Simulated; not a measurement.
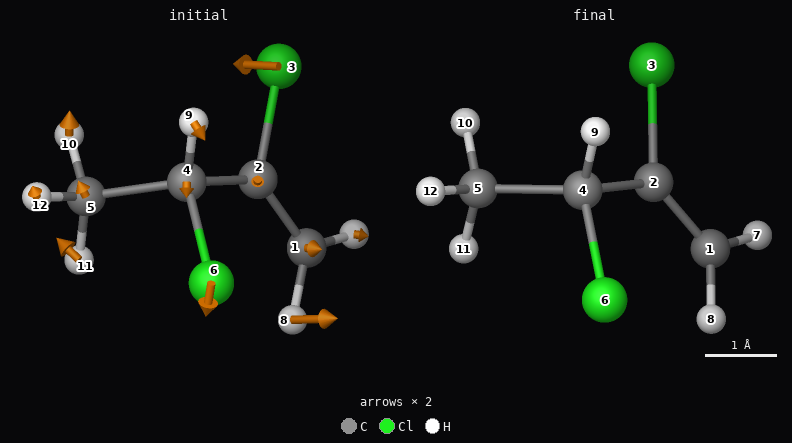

The structure of C$_{4}$H$_{6}$Cl$_{2}$ before (left) and after (right) a relaxation, at one scale. The orange arrows give the displacements, magnified 2 times.

Style: ball-and-stick. Shown at a tilt.

The run was meant to prepare an end point of a later path (hydrogen shift) calculation, from a guessed geometry; whether the relaxed structure still is that end point isn't judged here.

All numbers below come from an electronic-structure code, RKS B3LYP/STO-3G.

The input:
```yaml
crystal:
  periodic: [false, false, false]
  atoms:
    - { symbol: C, position_ang: [0.1454, -1.8655, 0.6563] }
    - { symbol: C, position_ang: [0.5047, -0.547, 0.6744] }
    - { symbol: Cl, position_ang: [2.1107, -0.2234, 1.1683] }
    - { symbol: C, position_ang: [-0.2148, 0.701, 0.3161] }
    - { symbol: C, position_ang: [-0.1321, 1.0468, -1.1709] }
    - { symbol: Cl, position_ang: [-2.0322, 0.5215, 0.699] }
    - { symbol: H, position_ang: [0.7823, -2.6342, 0.9309] }
    - { symbol: H, position_ang: [-0.8682, -2.0741, 0.3268] }
    - { symbol: H, position_ang: [0.0451, 1.5519, 0.9767] }
    - { symbol: H, position_ang: [0.9194, 1.231, -1.3833] }
    - { symbol: H, position_ang: [-0.5167, 0.2582, -1.787] }
    - { symbol: H, position_ang: [-0.6666, 1.9785, -1.3734] }
basis:
  gaussian: { orbitals: STO-3G }
hamiltonian:
  xc: b3lyp
relax:
  f_tol: 0.02
  max_steps: 50
output:
  orbitals: {}
```

Command:
```bash
dft run input.yaml --threads 1 --pin off --max-ram 2048MiB --backend cpu --events-out ev --progress --plain --runs-dir out
```

**What changed between the two?**

After 11 accepted moves (13 points after the start) the energy has fallen by 12.9 kcal/mol. Largest force component: 4.3 eV/Å at the start, 0.0087 eV/Å at the end. The line search rejected the trial steps at points 4, 11 of the run, counted from 0. The atom that moves furthest after the best rigid fit is Cl3 (0.43 Å). Largest moves by element: Cl 0.43 Å, H 0.40 Å, C 0.15 Å. Near-neighbour distances that change, for instance: C2–Cl3 1.711 → 1.819 Å, C2–C4 1.484 → 1.549 Å, C1–H7 1.035 → 1.096 Å, C4–C5 1.529 → 1.560 Å. Among the angles between lasting bonds that change: Cl6–C4–H9 100.4° → 105.4°, C1–C2–Cl3 115.7° → 120.3°, C1–C2–C4 132.9° → 128.4°.

Limits of the set-up: STO-3G is a minimal basis, so the numbers are rough.

Cost: the B3LYP/STO-3G relaxation behind this (12 atoms in its input) took 49 s of wall time on one thread of Arm Neoverse V1, with a peak memory of 0.12 GiB. The host was shared with other jobs. The program was a development build.
